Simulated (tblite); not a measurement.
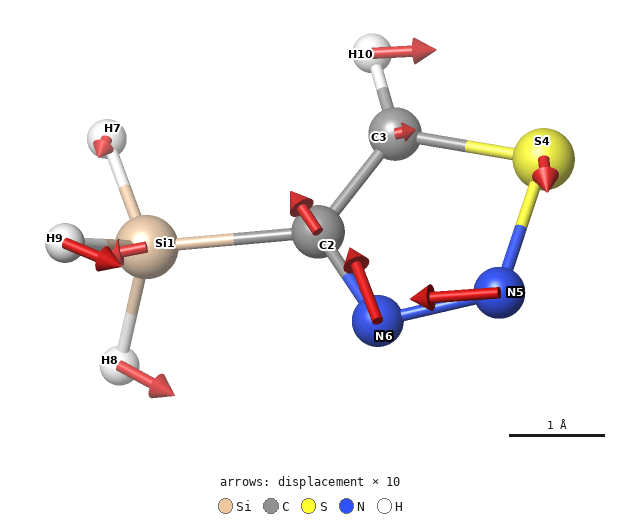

This is a relaxation of C2H4N2SSi. The starting structure is drawn; red arrows show the displacements, magnified 10 times. The two geometries are superimposed by the best rigid fit.

A ball-and-stick model, seen from a free direction.

All numbers below come from tblite, GFN2-xTB geometry optimisation, gas phase. 

### Which element moves most?

Nitrogen: up to 0.10 Å, against 0.07 Å for hydrogen.

### What did the optimiser do to the structure, and how much energy did it gain?

The energy falls by 28.2 kJ/mol in 26 geometry steps. The largest moves after the best rigid fit, 0.10 Å, are those of N5 and N6. Largest moves by element: N 0.10 Å, H 0.07 Å, C 0.06 Å, Si 0.05 Å, S 0.05 Å. Near-neighbour distances that change, for instance: N5–N6 1.326 → 1.251 Å, C2–N6 1.391 → 1.350 Å, Si1–H7 1.497 → 1.465 Å, Si1–H9 1.490 → 1.461 Å. Bond angles that change, for instance: Si1–C2–C3 124.3° → 129.0°, C2–N6–N5 111.6° → 115.9°, H7–Si1–H8 107.1° → 111.0°. Cost: 0.13 s on 1 thread of Arm Neoverse V1 (shared host).
